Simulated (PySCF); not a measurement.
# C$_{3}$H$_{8}$F$_{3}$PSi$_{2}$: geometry relaxation

The run: geometry relaxation of C$_{3}$H$_{8}$F$_{3}$PSi$_{2}$. Method and program: PBE0-D3(BJ)/def2-SVP geometry optimisation, gas phase (PySCF 2.14.0).

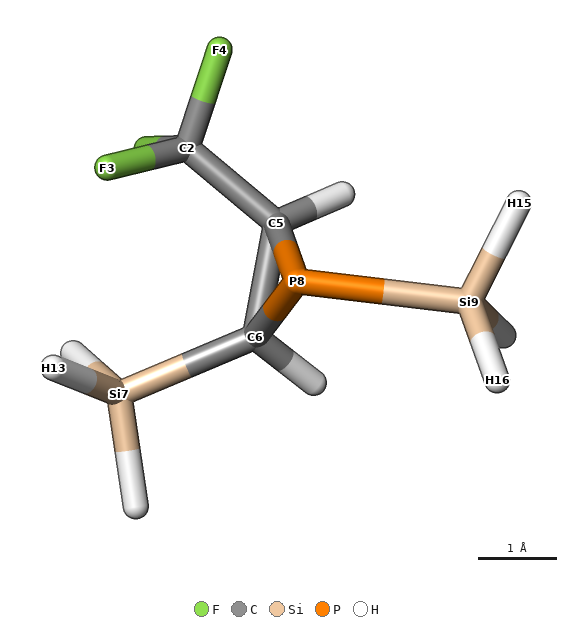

*The structure as given in the input (stick view, seen at a tilt; atoms are numbered from 1 in the order of the input).*

Bond lengths as drawn: C–C 1.49 to 1.50 Å, C–F 1.33 to 1.36 Å, C–H 1.07 to 1.08 Å, C–P 1.86 to 1.87 Å, C–Si 1.90 Å, H–Si 1.45 to 1.49 Å and P–Si 2.23 Å.

## Input
```
{"job": {"xc": "PBE0", "basis": "def2-SVP", "d3": "d3bj", "grid": 1, "shake": 0.01, "kind": "geom"}, "charge": 0, "multiplicity": 1}
F     -2.515400     1.134040    -0.617890
C     -1.466500     1.397350     0.156190
F     -1.834600     1.043090     1.390510
F     -1.286240     2.741360     0.169070
C     -0.231560     0.715380    -0.346470
C     -0.092150    -0.759720    -0.178450
Si    -1.452020    -1.851700     0.573670
P      1.023700     0.237850     0.944000
Si     2.864900     0.422490    -0.293450
H      0.104780     1.178080    -1.253020
H      0.422180    -1.236660    -0.998970
H     -0.984270    -3.219400     0.370360
H     -1.655040    -1.563150     1.984760
H     -2.701630    -1.611730    -0.184490
H      3.242110     1.817700    -0.373340
H      3.900880    -0.367340     0.347180
H      2.644330    -0.065810    -1.679470
```

The first line tells a small driver script what to run in PySCF; the rest is the geometry in Å.

Run on 1 CPU thread, shared host.

Run as:
```bash
OMP_NUM_THREADS=1 python <driver script> task.json out
```

## Output
```
step   0  E = -1337.60033811  max force = 0.021442
step   1  E = -1337.60623418  max force = 0.008517
step   2  E = -1337.60660454  max force = 0.002907
step   3  E = -1337.60670100  max force = 0.000793
step   4  E = -1337.60677145  max force = 0.002399
step   5  E = -1337.60684634  max force = 0.003456
step   6  E = -1337.60688929  max force = 0.002191
step   7  E = -1337.60692018  max force = 0.000860
step   8  E = -1337.60693542  max force = 0.001639
step   9  E = -1337.60693806  max force = 0.001981
step  10  E = -1337.60694172  max force = 0.001171
step  11  E = -1337.60694498  max force = 0.000242
optimisation converged
```

## Trajectory as extended XYZ (Å, eV, eV/Å), 12 frames, from step=0 to step=11
```
17
Properties=species:S:1:pos:R:3:forces:R:3 step=0 energy=-36397.95914
F    -2.5154    1.1340   -0.6179   -0.1794   0.1177  -0.4253
C    -1.4665    1.3974    0.1562   -0.0657   1.0793   0.1594
F    -1.8346    1.0431    1.3905    0.2903  -0.1506   0.0578
F    -1.2862    2.7414    0.1691   -0.1435  -0.7269  -0.0998
C    -0.2316    0.7154   -0.3465   -0.2197  -0.2228   1.1026
C    -0.0921   -0.7597   -0.1784   -0.2903   0.1595   0.3663
Si   -1.4520   -1.8517    0.5737    0.3213   0.4577  -0.5761
P     1.0237    0.2379    0.9440   -0.4530   0.0210   0.5433
Si    2.8649    0.4225   -0.2934   -0.4471  -0.3524  -0.5441
H     0.1048    1.1781   -1.2530    0.2760   0.2650  -0.7931
H     0.4222   -1.2367   -0.9990    0.1790  -0.3436  -0.5225
H    -0.9843   -3.2194    0.3704    0.1144  -0.6570  -0.0157
H    -1.6550   -1.5632    1.9848   -0.0822   0.0517   0.6513
H    -2.7016   -1.6117   -0.1845   -0.2151  -0.0680  -0.0721
H     3.2421    1.8177   -0.3733    0.3239   0.8867   0.0458
H     3.9009   -0.3673    0.3472    0.6507  -0.3913   0.3302
H     2.6443   -0.0658   -1.6795   -0.0596  -0.1260  -0.2080
17
Properties=species:S:1:pos:R:3:forces:R:3 step=1 energy=-36398.11958
F    -2.4768    1.2021   -0.8478    0.1189   0.0834   0.1649
C    -1.5400    1.4187    0.0938   -0.1285  -0.4380  -0.1404
F    -2.0109    0.9108    1.2420   -0.0599   0.0964  -0.0290
F    -1.4205    2.7288    0.2403    0.0782   0.1835   0.0345
C    -0.2479    0.7626   -0.3030    0.0142   0.1263  -0.1666
C    -0.0890   -0.7198   -0.1683    0.0376  -0.1676  -0.1050
Si   -1.3564   -1.9204    0.5689   -0.0840   0.1188   0.0259
P     0.9714    0.2763    1.0157    0.0308   0.0302   0.0569
Si    2.8439    0.4824   -0.2583    0.0290   0.0587   0.0429
H     0.1361    1.2261   -1.2257   -0.0388  -0.1234   0.1271
H     0.4388   -1.1844   -1.0137   -0.0211   0.0560   0.0387
H    -0.8423   -3.3074    0.3585    0.0621   0.0420  -0.0280
H    -1.5513   -1.6878    2.0255    0.0140  -0.0183   0.0253
H    -2.6637   -1.7764   -0.1388   -0.0026  -0.0346  -0.0100
H     3.2670    1.9169   -0.3025   -0.0074  -0.0272  -0.0049
H     3.9449   -0.3185    0.3598   -0.0323  -0.0040  -0.0261
H     2.5769   -0.0083   -1.6474   -0.0099   0.0177  -0.0062
17
Properties=species:S:1:pos:R:3:forces:R:3 step=2 energy=-36398.12966
F    -2.4717    1.2331   -0.8505    0.0720   0.0058   0.0606
C    -1.5305    1.4218    0.0876   -0.1166  -0.1323  -0.0589
F    -2.0229    0.9451    1.2393    0.0324  -0.0247  -0.0509
F    -1.3700    2.7320    0.2270    0.0476   0.1495   0.0236
C    -0.2487    0.7460   -0.3060   -0.0698  -0.0117   0.0197
C    -0.0946   -0.7357   -0.1666    0.0239  -0.0421  -0.0554
Si   -1.3614   -1.9299    0.5745   -0.0216   0.0424   0.0265
P     0.9654    0.2628    1.0193    0.0121   0.0344   0.0256
Si    2.8332    0.4971   -0.2552    0.0104   0.0058   0.0225
H     0.1407    1.1963   -1.2272   -0.0018  -0.0218   0.0075
H     0.4332   -1.1991   -1.0102    0.0003   0.0044   0.0025
H    -0.8165   -3.3029    0.3559    0.0179  -0.0004  -0.0036
H    -1.5520   -1.7054    2.0340    0.0021   0.0032  -0.0017
H    -2.6711   -1.8085   -0.1336    0.0051  -0.0100  -0.0016
H     3.2535    1.9313   -0.2766   -0.0052  -0.0038   0.0063
H     3.9352   -0.3165    0.3397    0.0000  -0.0116  -0.0166
H     2.5583    0.0343   -1.6524   -0.0090   0.0128  -0.0063
17
Properties=species:S:1:pos:R:3:forces:R:3 step=3 energy=-36398.13228
F    -2.4660    1.2423   -0.8595    0.0136   0.0331   0.0109
C    -1.5295    1.4175    0.0818   -0.0042  -0.0051  -0.0201
F    -2.0279    0.9343    1.2268   -0.0034   0.0053  -0.0032
F    -1.3541    2.7292    0.2321   -0.0323  -0.0130   0.0104
C    -0.2508    0.7380   -0.3087   -0.0177  -0.0408   0.0392
C    -0.0950   -0.7428   -0.1675    0.0186   0.0146  -0.0310
Si   -1.3607   -1.9314    0.5804    0.0143  -0.0109   0.0278
P     0.9619    0.2587    1.0205   -0.0028   0.0335   0.0104
Si    2.8271    0.5083   -0.2537   -0.0019  -0.0145   0.0012
H     0.1416    1.1846   -1.2286    0.0168   0.0098  -0.0329
H     0.4347   -1.2070   -1.0088    0.0008  -0.0080  -0.0097
H    -0.8001   -3.2994    0.3682   -0.0057  -0.0114   0.0083
H    -1.5510   -1.6993    2.0389   -0.0034   0.0028  -0.0081
H    -2.6703   -1.8259   -0.1298    0.0031  -0.0019  -0.0019
H     3.2502    1.9411   -0.2501    0.0030   0.0058   0.0116
H     3.9292   -0.3226    0.3158    0.0054  -0.0093  -0.0102
H     2.5409    0.0760   -1.6587   -0.0042   0.0099  -0.0027
17
Properties=species:S:1:pos:R:3:forces:R:3 step=4 energy=-36398.13420
F    -2.4636    1.2562   -0.8758   -0.0264  -0.0070  -0.0519
C    -1.5356    1.4114    0.0740    0.0442   0.1233   0.0267
F    -2.0463    0.9175    1.2080   -0.0109  -0.0223   0.0280
F    -1.3568    2.7227    0.2438   -0.0183  -0.0843  -0.0033
C    -0.2547    0.7330   -0.3119   -0.0001  -0.0398   0.0344
C    -0.0920   -0.7470   -0.1697    0.0043   0.0304  -0.0032
Si   -1.3504   -1.9366    0.5890    0.0338  -0.0337   0.0120
P     0.9581    0.2599    1.0210   -0.0151   0.0314  -0.0029
Si    2.8215    0.5202   -0.2530   -0.0076  -0.0123  -0.0145
H     0.1412    1.1793   -1.2306    0.0086   0.0163  -0.0282
H     0.4409   -1.2109   -1.0090   -0.0049  -0.0087  -0.0122
H    -0.7763   -3.3014    0.3896   -0.0137  -0.0068   0.0123
H    -1.5421   -1.6923    2.0450   -0.0048   0.0039  -0.0050
H    -2.6604   -1.8508   -0.1227   -0.0008   0.0015  -0.0034
H     3.2560    1.9489   -0.2151    0.0115   0.0061   0.0128
H     3.9202   -0.3369    0.2836    0.0007  -0.0052  -0.0029
H     2.5206    0.1287   -1.6671   -0.0007   0.0069   0.0014
17
Properties=species:S:1:pos:R:3:forces:R:3 step=5 energy=-36398.13624
F    -2.4601    1.2698   -0.9103   -0.0682  -0.0249  -0.0712
C    -1.5520    1.3991    0.0596    0.1176   0.1777   0.0671
F    -2.0828    0.8798    1.1726   -0.0285  -0.0166   0.0216
F    -1.3738    2.7072    0.2642   -0.0303  -0.1217  -0.0172
C    -0.2640    0.7290   -0.3173    0.0327  -0.0412   0.0098
C    -0.0858   -0.7490   -0.1731   -0.0124   0.0207   0.0307
Si   -1.3253   -1.9474    0.6053    0.0322  -0.0308  -0.0158
P     0.9500    0.2705    1.0207   -0.0138   0.0250  -0.0210
Si    2.8120    0.5427   -0.2528   -0.0113   0.0030  -0.0196
H     0.1354    1.1775   -1.2343   -0.0097   0.0093  -0.0046
H     0.4522   -1.2114   -1.0102   -0.0087  -0.0058  -0.0093
H    -0.7300   -3.3071    0.4316   -0.0084   0.0017   0.0094
H    -1.5219   -1.6803    2.0562   -0.0041   0.0032   0.0016
H    -2.6362   -1.8970   -0.1086   -0.0021   0.0000  -0.0025
H     3.2783    1.9585   -0.1528    0.0174  -0.0008   0.0094
H     3.8964   -0.3643    0.2285   -0.0051  -0.0016   0.0078
H     2.4878    0.2243   -1.6802    0.0028   0.0029   0.0037
17
Properties=species:S:1:pos:R:3:forces:R:3 step=6 energy=-36398.13741
F    -2.4639    1.2709   -0.9385   -0.0547  -0.0246  -0.0744
C    -1.5702    1.3899    0.0464    0.0754   0.1127   0.0681
F    -2.1162    0.8506    1.1429   -0.0111  -0.0102   0.0240
F    -1.4028    2.6943    0.2740   -0.0057  -0.0852  -0.0213
C    -0.2744    0.7291   -0.3224    0.0304  -0.0138  -0.0081
C    -0.0801   -0.7464   -0.1743   -0.0187   0.0047   0.0470
Si   -1.2988   -1.9574    0.6183    0.0095  -0.0140  -0.0255
P     0.9420    0.2884    1.0192   -0.0037   0.0153  -0.0280
Si    2.8056    0.5618   -0.2517   -0.0079   0.0124  -0.0112
H     0.1243    1.1791   -1.2393   -0.0138   0.0023   0.0073
H     0.4621   -1.2070   -1.0099   -0.0065   0.0013  -0.0045
H    -0.6815   -3.3098    0.4669    0.0016   0.0048   0.0039
H    -1.5031   -1.6725    2.0646   -0.0033   0.0018   0.0040
H    -2.6093   -1.9411   -0.0983   -0.0001  -0.0030  -0.0010
H     3.3100    1.9603   -0.1024    0.0135  -0.0056   0.0042
H     3.8685   -0.3895    0.1912   -0.0081  -0.0008   0.0127
H     2.4679    0.3012   -1.6876    0.0031   0.0020   0.0029
17
Properties=species:S:1:pos:R:3:forces:R:3 step=7 energy=-36398.13825
F    -2.4722    1.2599   -0.9612   -0.0183  -0.0160  -0.0132
C    -1.5875    1.3826    0.0341    0.0218  -0.0001   0.0291
F    -2.1392    0.8339    1.1241   -0.0048   0.0038  -0.0065
F    -1.4322    2.6847    0.2682    0.0025  -0.0003  -0.0128
C    -0.2849    0.7313   -0.3278    0.0196   0.0060  -0.0249
C    -0.0759   -0.7410   -0.1724   -0.0138  -0.0125   0.0442
Si   -1.2763   -1.9654    0.6273   -0.0062   0.0020  -0.0205
P     0.9337    0.3112    1.0172    0.0050   0.0048  -0.0219
Si    2.8022    0.5775   -0.2481   -0.0026   0.0094   0.0009
H     0.1103    1.1808   -1.2466   -0.0092  -0.0025   0.0117
H     0.4704   -1.2003   -1.0064   -0.0005   0.0059   0.0007
H    -0.6357   -3.3087    0.4946    0.0075   0.0046  -0.0001
H    -1.4931   -1.6684    2.0694   -0.0026   0.0009   0.0029
H    -2.5838   -1.9807   -0.0952    0.0018  -0.0029  -0.0010
H     3.3441    1.9578   -0.0644    0.0043  -0.0053   0.0001
H     3.8394   -0.4101    0.1760   -0.0070  -0.0008   0.0097
H     2.4611    0.3566   -1.6896    0.0026   0.0031   0.0017
17
Properties=species:S:1:pos:R:3:forces:R:3 step=8 energy=-36398.13866
F    -2.4834    1.2369   -0.9761    0.0158  -0.0002   0.0184
C    -1.6018    1.3760    0.0223   -0.0420  -0.0843  -0.0146
F    -2.1532    0.8277    1.1131    0.0129   0.0133  -0.0110
F    -1.4607    2.6793    0.2483    0.0123   0.0491  -0.0039
C    -0.2929    0.7337   -0.3333    0.0026   0.0266  -0.0255
C    -0.0717   -0.7352   -0.1678   -0.0041  -0.0169   0.0302
Si   -1.2603   -1.9700    0.6321   -0.0128   0.0063  -0.0073
P     0.9264    0.3344    1.0159    0.0062  -0.0027  -0.0063
Si    2.8014    0.5898   -0.2412    0.0018   0.0002   0.0086
H     0.0981    1.1805   -1.2549   -0.0006  -0.0006   0.0075
H     0.4798   -1.1939   -0.9988    0.0045   0.0067   0.0029
H    -0.5979   -3.3039    0.5154    0.0069   0.0014  -0.0005
H    -1.4942   -1.6651    2.0701   -0.0016   0.0003   0.0001
H    -2.5613   -2.0112   -0.1012    0.0032  -0.0012  -0.0011
H     3.3733    1.9548   -0.0366   -0.0036  -0.0008  -0.0011
H     3.8146   -0.4244    0.1787   -0.0030  -0.0004   0.0028
H     2.4642    0.3923   -1.6869    0.0017   0.0032   0.0008
17
Properties=species:S:1:pos:R:3:forces:R:3 step=9 energy=-36398.13874
F    -2.4947    1.2054   -0.9916    0.0331   0.0072   0.0450
C    -1.6155    1.3669    0.0069   -0.0577  -0.1019  -0.0378
F    -2.1623    0.8261    1.1037    0.0113   0.0153  -0.0183
F    -1.4879    2.6738    0.2163    0.0057   0.0671   0.0008
C    -0.2996    0.7349   -0.3401   -0.0078   0.0234  -0.0212
C    -0.0662   -0.7305   -0.1608    0.0068  -0.0126   0.0087
Si   -1.2474   -1.9736    0.6354   -0.0086   0.0035   0.0033
P     0.9178    0.3582    1.0167   -0.0001  -0.0055   0.0097
Si    2.8008    0.6031   -0.2296    0.0041  -0.0075   0.0092
H     0.0890    1.1774   -1.2644    0.0070   0.0022   0.0015
H     0.4932   -1.1890   -0.9867    0.0070   0.0024   0.0038
H    -0.5638   -3.2982    0.5365    0.0022  -0.0016   0.0009
H    -1.5037   -1.6613    2.0680   -0.0003   0.0004  -0.0016
H    -2.5383   -2.0387   -0.1139    0.0024   0.0008  -0.0012
H     3.3958    1.9553   -0.0077   -0.0076   0.0040  -0.0004
H     3.7925   -0.4326    0.1895    0.0014   0.0012  -0.0031
H     2.4706    0.4245   -1.6792    0.0012   0.0018   0.0007
17
Properties=species:S:1:pos:R:3:forces:R:3 step=10 energy=-36398.13883
F    -2.5003    1.1799   -0.9997    0.0259   0.0075   0.0302
C    -1.6214    1.3603   -0.0047   -0.0442  -0.0602  -0.0347
F    -2.1636    0.8302    1.0992    0.0089   0.0099  -0.0072
F    -1.5025    2.6715    0.1876    0.0011   0.0364   0.0005
C    -0.3009    0.7342   -0.3445   -0.0107   0.0116  -0.0079
C    -0.0617   -0.7293   -0.1551    0.0109  -0.0028  -0.0077
Si   -1.2439   -1.9749    0.6349   -0.0024  -0.0003   0.0066
P     0.9121    0.3704    1.0198   -0.0048  -0.0033   0.0155
Si    2.8008    0.6111   -0.2182    0.0038  -0.0079   0.0062
H     0.0885    1.1734   -1.2698    0.0085   0.0036  -0.0024
H     0.5047   -1.1885   -0.9759    0.0052  -0.0015   0.0030
H    -0.5518   -3.2959    0.5466   -0.0014  -0.0027   0.0021
H    -1.5165   -1.6594    2.0637    0.0005   0.0008  -0.0016
H    -2.5265   -2.0486   -0.1277    0.0010   0.0011  -0.0006
H     3.3987    1.9614    0.0065   -0.0063   0.0053   0.0010
H     3.7865   -0.4281    0.2061    0.0035   0.0025  -0.0044
H     2.4779    0.4341   -1.6697    0.0004  -0.0001   0.0013
17
Properties=species:S:1:pos:R:3:forces:R:3 step=11 energy=-36398.13892
F    -2.5008    1.1662   -1.0068    0.0050  -0.0005   0.0045
C    -1.6237    1.3548   -0.0132   -0.0072   0.0031  -0.0121
F    -2.1645    0.8309    1.0938   -0.0004   0.0016   0.0024
F    -1.5084    2.6688    0.1710   -0.0045  -0.0026  -0.0038
C    -0.3003    0.7319   -0.3472   -0.0049  -0.0040   0.0007
C    -0.0581   -0.7307   -0.1521    0.0085   0.0039  -0.0125
Si   -1.2432   -1.9761    0.6339    0.0022  -0.0022   0.0042
P     0.9081    0.3744    1.0236   -0.0066  -0.0014   0.0109
Si    2.7999    0.6175   -0.2093    0.0015  -0.0024   0.0015
H     0.0920    1.1697   -1.2719    0.0055   0.0035  -0.0023
H     0.5136   -1.1905   -0.9688    0.0024  -0.0036   0.0021
H    -0.5496   -3.2968    0.5524   -0.0024  -0.0018   0.0021
H    -1.5247   -1.6578    2.0602    0.0006   0.0007  -0.0004
H    -2.5209   -2.0519   -0.1366   -0.0001   0.0003   0.0001
H     3.3913    1.9706    0.0155   -0.0025   0.0036   0.0015
H     3.7888   -0.4182    0.2163    0.0026   0.0032  -0.0009
H     2.4808    0.4391   -1.6616    0.0003  -0.0012   0.0019
```

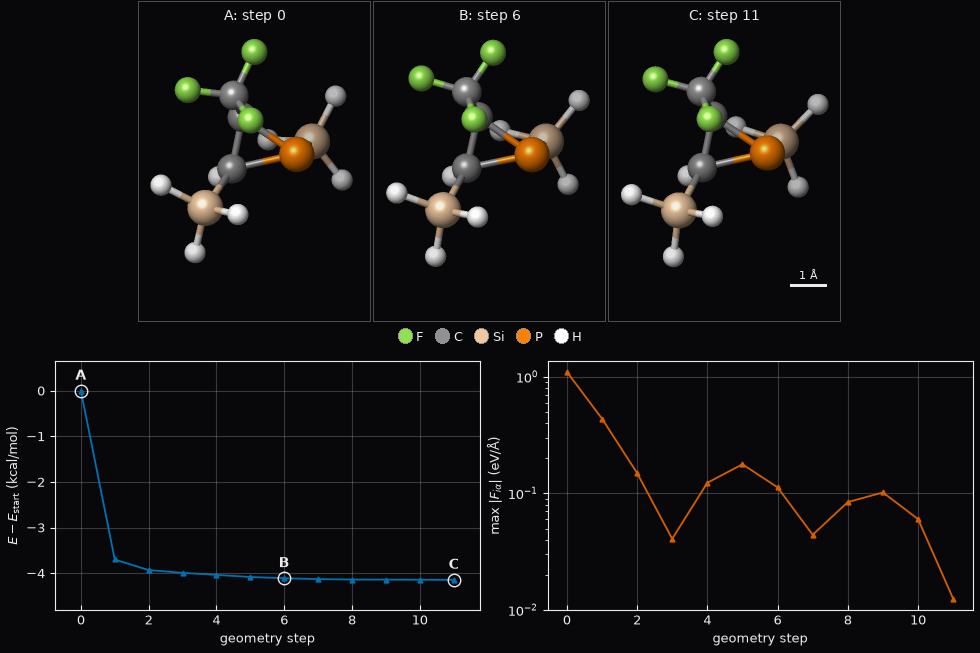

*Frames of the relaxation (ball-and-stick view, seen at a tilt) above the curves, on which the letters mark them (steps are counted from 0).*

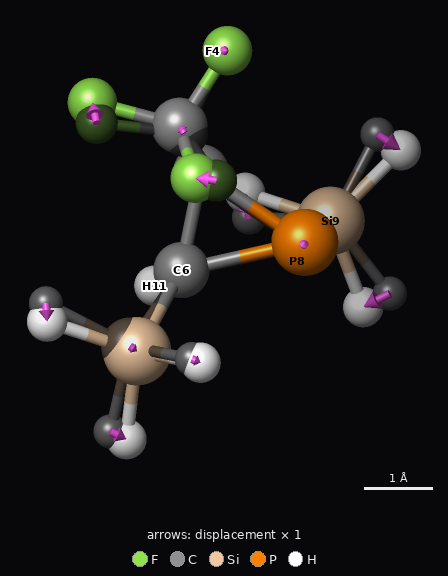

*Start (faint) and end (solid) with the displacements as pink arrows, at true length (ball-and-stick view, seen at a tilt). The two geometries are laid on each other by the best rigid fit.*

H16 moves most after the best rigid fit: 0.46 Å. Largest moves by element: H 0.46 Å, F 0.37 Å, C 0.13 Å, Si 0.12 Å, P 0.09 Å. Distances before and after: P8–Si9 2.226 → 2.271 Å, Si7–H12 1.460 → 1.494 Å, Si7–H13 1.455 → 1.488 Å, C2–F4 1.356 → 1.332 Å. Among the angles that change: C5–C6–Si7 123.1° → 126.7°, C6–C5–H10 119.5° → 116.3°, C2–C5–P8 116.1° → 119.2°. Over 11 geometry steps the energy falls by 4.15 kcal/mol. The largest force component goes from 1.1 to 0.013 eV/Å. (Atoms are counted from 1 in the order of the input.)

## Key numbers

| quantity | value |
| --- | --- |
| outcome | converged |
| total energy | −1337.606945 hartree |
| dipole moment | 2.45 D |
| point group | C1 |
| wall time | 3.3 min |
| peak memory | 0.87 GiB |

Hardware used: one thread of Arm Neoverse V2. The machine was shared with other jobs.
